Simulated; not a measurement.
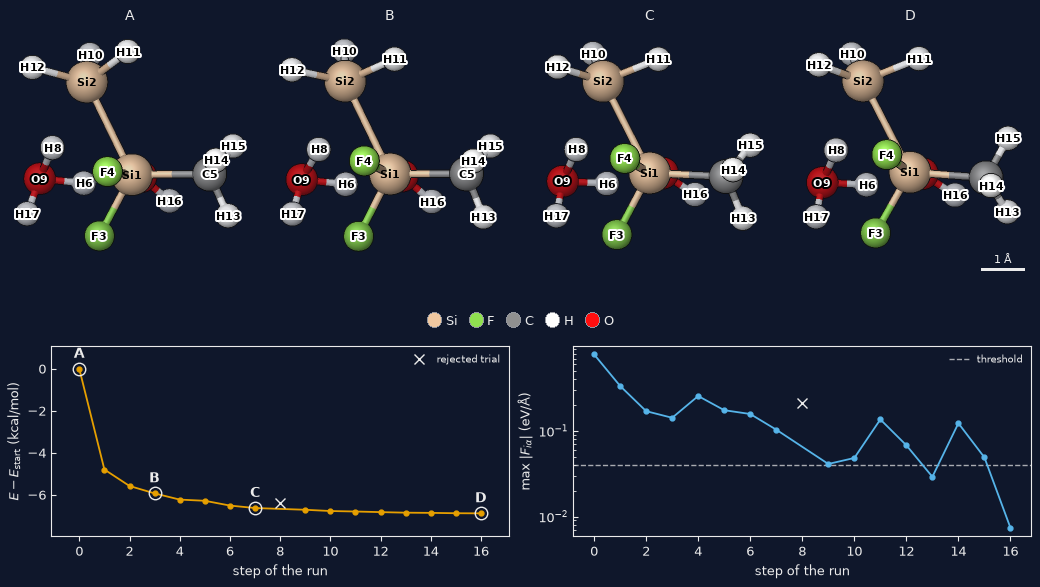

Frames of a constrained relaxation of CH10F2O2Si2, marked on the history of the run. Style: ball-and-stick. Shown at a tilt.

The reaction that was planned forms Si1–O7, H6–O9, Si2–H8 and breaks Si1–Si2, H6–O7, H8–O9 (atoms numbered from 1 in input order).

Method: RKS PBE0-D4/def2-SVP. (held fixed: the distance between atoms 1 (Si) and 7 (O), the distance between atoms 6 (H) and 9 (O), the distance between atoms 2 (Si) and 8 (H), the distance between atoms 1 (Si) and 2 (Si), the distance between atoms 6 (H) and 7 (O), the distance between atoms 8 (H) and 9 (O), counting from 1; force threshold 0.04 eV/Å; at most 150 steps)

Q: What happens along the run?

A: Over 15 accepted moves (16 points after the start) the energy falls by 6.88 kcal/mol. Largest force component left free by the constraints: 0.78 eV/Å at the start, 0.0074 eV/Å at the end. The line search rejected the trial step at point 8 of the run, counted from 0. The forces were under the threshold at step 13 (counted from 0), but the run went on from there. The largest move after the best rigid fit is that of an H atom, 0.62 Å. Largest moves by element: H 0.62 Å, F 0.41 Å, C 0.12 Å, O 0.11 Å, Si 0.11 Å. Among the contacts that change: H–Si 2.271 → 2.160 Å, C–Si 1.898 → 1.870 Å, H–Si 1.471 → 1.498 Å, C–H 1.087 → 1.102 Å. Bond angles that change, for instance: Si–Si–H 95.1° → 82.4°, Si–Si–F 85.4° → 76.1°, F–Si–F 87.2° → 94.6°. Among other motions, groups turn about C–Si by about 35°. From step 0 to 3: an F atom moves most (0.27 Å), energy −5.93 kcal/mol. From step 3 to 7: an H atom moves most (0.33 Å), energy −0.70 kcal/mol. From step 7 to 16: H atoms move most (0.38 Å), energy −0.25 kcal/mol.

```
step  E − E(0), kcal/mol  largest force component, eV/Å      note
   0                0.00                         0.7837          
   1               -4.79                         0.3355          
   2               -5.58                         0.1703          
   3               -5.93                         0.1425          
   4               -6.22                         0.2560          
   5               -6.28                         0.1747          
   6               -6.51                         0.1578          
   7               -6.63                         0.1035          
   8               -6.37                         0.2119  rejected
   9               -6.71                         0.0411          
  10               -6.77                         0.0483          
  11               -6.79                         0.1363          
  12               -6.82                         0.0680          
  13               -6.85                         0.0291          
  14               -6.86                         0.1231          
  15               -6.87                         0.0490          
  16               -6.88                         0.0074
```

Time and hardware: the PBE0-D4/def2-SVP run behind this (17 atoms in its input) took 22 s (wall time) on one NVIDIA H100 GPU, with 4 threads of AMD EPYC 7R13. Command: `dft run in.yaml --threads 4 --pin off --events-out ev --progress --plain --max-ram 46080MiB --backend cuda --devices 0, --max-vram 37GiB`. The host and GPU were shared, and the program was a development build.
